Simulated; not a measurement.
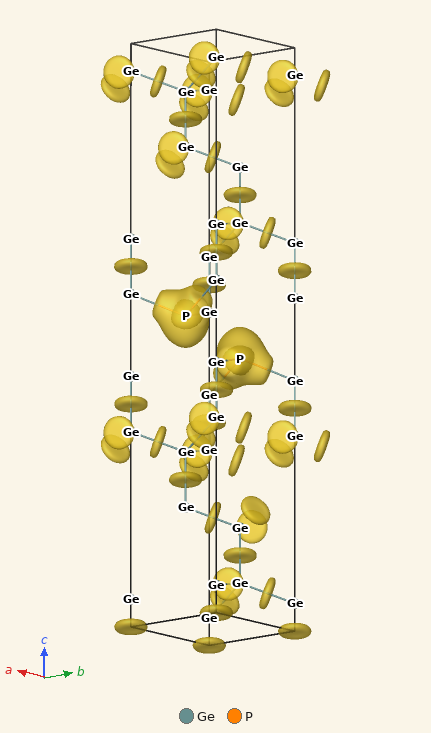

Figure 1: Ge7P. Isosurface of the electron localisation function at 0.65 (yellow), seen at an oblique angle. Only the valence region is drawn (cores and ρ < 0.01 e/Å³ removed). Sticks mark near contacts.

Space group P-3m1; a generated structure, not necessarily the stable one; changed on purpose from its base cell (volume × 0.94, shape and atoms relaxed); computed pressure about 4 GPa in this cell.

All numbers below come from an electronic-structure code, DFT PBE, scalar-relativistic, plane waves, PAW.

> Describe the localisation domains.

The surface consists of 25 regions between bonded Ge–Ge atoms and two regions on P in which the atom's valence shell and bonds are merged, counted in one cell of 16 atoms. Any copies at cell faces, edges or corners count once.

Values along some short contacts:
Ge–Ge (2.42 Å): the ELF peaks at about 0.75 between the atoms. Ge–P (2.45 Å): the ELF peaks at about 0.90 in the valence shell of P, 0.8 Å from its nucleus, and is about 0.80 at the midpoint.

Time and hardware: the PBE fixed-volume relaxation behind this (16 atoms in its input) took 5.7 min of wall time on one thread of Intel Xeon 6975P-C (Granite Rapids), with a peak memory of 1.4 GiB. The host was shared, and the program was a development build.
